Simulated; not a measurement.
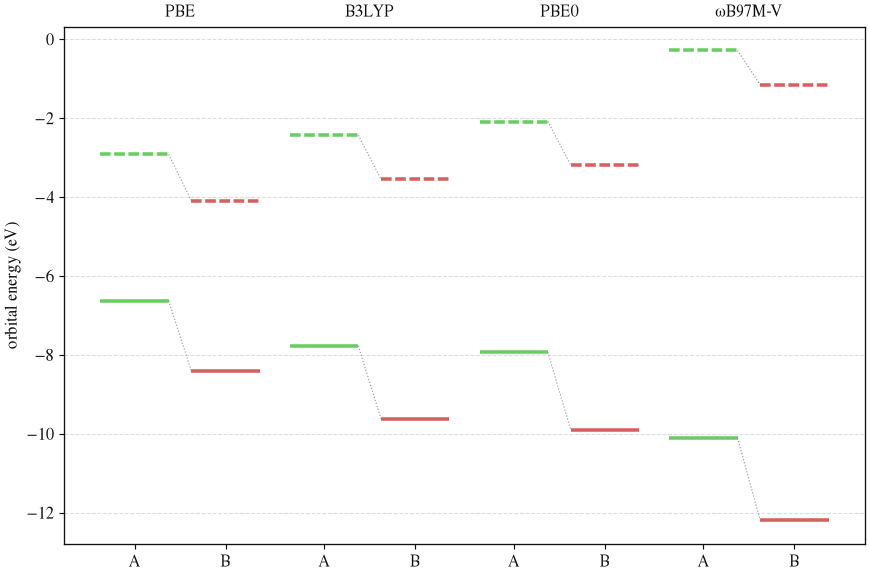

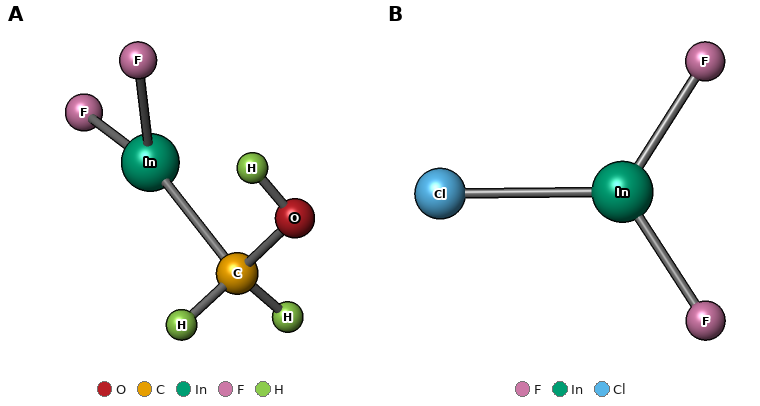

One change: A, CH₃F₂InO (SMILES O[CH2][In]([F])[F]), becomes B, InClF₂ (SMILES [F][In]([F])[Cl]). CH₃O (bound through C) on In is replaced by Cl. HOMO (solid) and LUMO (dashed) computed in def2-TZVPP at PBE0-D4/def2-TZVP geometries, both minima by their frequencies, gas phase.

**What does the change do to HOMO and LUMO?**

PBE: the HOMO falls by 1.79 eV, the LUMO falls by 1.18 eV, and the separation goes from 3.71 to 4.32 eV. B3LYP: the HOMO falls by 1.85 eV, the LUMO falls by 1.11 eV, and the separation goes from 5.34 to 6.07 eV. PBE0: the HOMO falls by 1.96 eV, the LUMO falls by 1.10 eV, and the separation goes from 5.85 to 6.72 eV. ωB97M-V: the HOMO falls by 2.09 eV, the LUMO falls by 0.88 eV, and the separation goes from 9.83 to 11.04 eV.

**Do the functionals agree on the effect?**

They agree on the direction for both levels; the HOMO shift lies between −2.09 and −1.79 eV and the LUMO shift between −1.18 and −0.88 eV, while the separations themselves differ by up to 6.7 eV between functionals.

Caveats: core potentials past krypton; spin-orbit coupling is left out, and with In it can shift these values; one conformer of each flexible molecule.
